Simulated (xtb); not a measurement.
# C4H5 (but-1-yn-3-yl): GFN0-xTB

Aim: the vertical doublet–quartet gap of C4H5 (but-1-yn-3-yl) at GFN0-xTB, from 2 runs. 

The calculation is run with xtb 6.7.1.

11 further runs of the same task are left out: 11 set aside as unsound or not needed.

## (1) The molecule

C4H5 has 9 atoms, charge 0, and is taken as a doublet. SMILES: `C#C[CH]C`. The coordinates come from a GFN2-xTB relaxation.

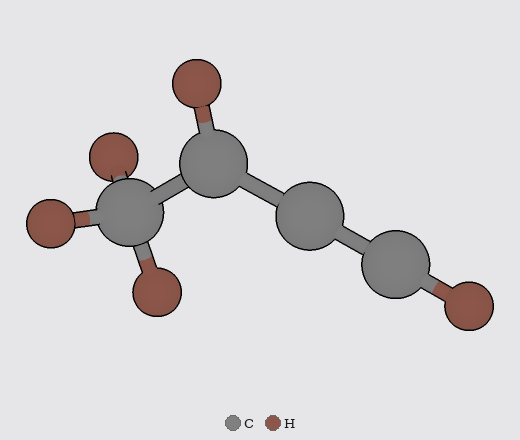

The structure, seen from a chosen angle (carbon grey, hydrogen brown).

## (2) Energy and gradient at GFN0-xTB

.CHRG reads:

```
0
```

.UHF reads:

```
1
```

struc.xyz reads:

```xyz
9
start
C      0.267070     1.246300    -1.899060
C      0.245780     0.838610    -0.751910
C      0.203150     0.361730     0.519830
C     -0.300560    -0.995300     0.849500
H      0.312230     1.599570    -2.885000
H      0.555820     0.986840     1.326330
H      0.484270    -1.588950     1.326570
H     -0.637670    -1.513410    -0.045440
H     -1.130100    -0.935400     1.559160
```

Started as:

```bash
$ xtb struc.xyz --grad --gfn 0 | tee run.log
```

Log:

```text
* xtb version 6.7.1
[...]
          :  # basis functions                  26          :
[...]
          :  # electrons                        21          :
[...]
 Zeroth order Hamiltonian       ...        0 min,  0.000 sec ( 13.766%)
[...]
         ::                     SUMMARY                     ::
         :::::::::::::::::::::::::::::::::::::::::::::::::::::
         :: total energy             -11.123287025478 Eh    ::
         :: gradient norm              0.010157360729 Eh/a0 ::
         :: HOMO-LUMO gap              3.839075413325 eV    ::
         ::.................................................::
         :: H0 energy                -11.360902660535 Eh    ::
         :: repulsion energy           0.255778109624 Eh    ::
         :: electrostat energy        -0.016423141939 Eh    ::
         :: -> Gsolv                   0.000000000000 Eh    ::
         ::    -> Gsasa                0.000000000000 Eh    ::
         ::    -> Gshift               0.000000000000 Eh    ::
         :: dispersion energy         -0.001739332628 Eh    ::
         :: short-range corr.          0.000000000000 Eh    ::
         :: add. restraining           0.000000000000 Eh    ::
         :: total charge              -0.000000000000 e     ::
         :::::::::::::::::::::::::::::::::::::::::::::::::::::
[...]
        11        1.0000           -0.3599834              -9.7956 (HOMO)
        12                         -0.2189000              -5.9566 (LUMO)
[...]
     #   Z          covCN         q      C6AA      α(0)
     1   6 C        1.910    -0.288    40.586    10.277
     2   6 C        1.966     0.030    30.829     8.956
     3   6 C        2.885    -0.090    31.890     9.229
     4   6 C        3.755    -0.317    30.384     7.954
     5   1 H        0.928     0.178     1.217     1.725
     6   1 H        0.926     0.108     1.716     2.048
     7   1 H        0.924     0.121     1.607     1.982
     8   1 H        0.925     0.138     1.473     1.898
     9   1 H        0.924     0.121     1.608     1.983
[...]
     #   Z sym  total        # sym  WBO       # sym  WBO       # sym  WBO
 ---------------------------------------------------------------------------
     1   6 C    3.845 --     2 C    2.570     5 H    0.969     3 C    0.223
     2   6 C    3.958 --     1 C    2.570     3 C    1.362
     3   6 C    3.629 --     2 C    1.362     4 C    1.041     6 H    0.960
                             1 C    0.223
     4   6 C    3.979 --     3 C    1.041     8 H    0.979     9 H    0.959
                             7 H    0.957
     5   1 H    0.986 --     1 C    0.969
     6   1 H    0.989 --     3 C    0.960
     7   1 H    0.989 --     4 C    0.957
     8   1 H    0.982 --     4 C    0.979
     9   1 H    0.988 --     4 C    0.959
 ---------------------------------------------------------------------------
[...]
          | TOTAL ENERGY              -11.123287025478 Eh   |
          | GRADIENT NORM               0.010157360729 Eh/α |
          | HOMO-LUMO GAP               3.839075413325 eV   |
           -------------------------------------------------
[...]
```

Standard error:

```text
normal termination of xtb
```

It took 0.047 s on 1 thread of Intel Xeon Platinum 8488C (Sapphire Rapids), shared host.

## (3) The quartet, same level

start.xyz reads:

```xyz
9
C4H5
C      0.26707     1.24630    -1.89906
C      0.24578     0.83861    -0.75191
C      0.20315     0.36173     0.51983
C     -0.30056    -0.99530     0.84950
H      0.31223     1.59957    -2.88500
H      0.55582     0.98684     1.32633
H      0.48427    -1.58895     1.32657
H     -0.63767    -1.51341    -0.04544
H     -1.13010    -0.93540     1.55916
```

Started as:

```bash
$ xtb start.xyz -u 3 --grad --json --gfn 0 | tee out.txt
```

Log, cut to the lines that bear on the results:

```text
* xtb version 6.7.1
[...]
          :  # basis functions                  26          :
[...]
          :  # electrons                        21          :
[...]
 Zeroth order Hamiltonian       ...        0 min,  0.000 sec ( 15.471%)
[...]
         ::                     SUMMARY                     ::
         :::::::::::::::::::::::::::::::::::::::::::::::::::::
         :: total energy             -10.896106223171 Eh    ::
         :: gradient norm              0.364247024935 Eh/a0 ::
         :: HOMO-LUMO gap              1.491387871084 eV    ::
         ::.................................................::
         :: H0 energy                -11.133721858228 Eh    ::
         :: repulsion energy           0.255778109624 Eh    ::
         :: electrostat energy        -0.016423141939 Eh    ::
         :: -> Gsolv                   0.000000000000 Eh    ::
         ::    -> Gsasa                0.000000000000 Eh    ::
         ::    -> Gshift               0.000000000000 Eh    ::
         :: dispersion energy         -0.001739332628 Eh    ::
         :: short-range corr.          0.000000000000 Eh    ::
         :: add. restraining           0.000000000000 Eh    ::
         :: total charge              -0.000000000000 e     ::
         :::::::::::::::::::::::::::::::::::::::::::::::::::::
[...]
        12        1.0000           -0.2189000              -5.9566 (HOMO)
        13                         -0.1640925              -4.4652 (LUMO)
[...]
          | TOTAL ENERGY              -10.896106223171 Eh   |
          | GRADIENT NORM               0.364247024935 Eh/α |
          | HOMO-LUMO GAP               1.491387871084 eV   |
           -------------------------------------------------
[...]
```

Standard error:

```text
normal termination of xtb
```

Wall time 0.039 s (1 thread of Intel Xeon Platinum 8488C (Sapphire Rapids), shared host).

## (4) Summary of results

Level: GFN0-xTB.

```
                                        quantity         value
                           doublet: total energy  -11.12329 Eh
                          doublet: dipole moment        1.08 D
            doublet: HOMO energy (partly filled)      -9.80 eV
                            doublet: LUMO energy      -5.96 eV
                      doublet: dispersion energy  -4.57 kJ/mol
               doublet: largest force on an atom    0.365 eV/Å
         doublet: mean polarisability (D4 model)    46.1 bohr³
                           quartet: total energy  -10.89611 Eh
                          quartet: dipole moment        0.84 D
            quartet: HOMO energy (partly filled)      -5.96 eV
                            quartet: LUMO energy      -4.47 eV
                      quartet: dispersion energy  -4.57 kJ/mol
               quartet: largest force on an atom   13.612 eV/Å
         quartet: mean polarisability (D4 model)    46.1 bohr³
vertical energy of the quartet above the doublet      6.182 eV
```

In words: The method runs without spin polarisation, so open shells lack the exchange term that lowers high spin: such gaps come out too high and can have the wrong sign. The largest force (doublet) is 0.37 eV/Å: the shape isn't a stationary point for this species at this level. At this shape the quartet lies 6.18 eV (596 kJ/mol) above the doublet.
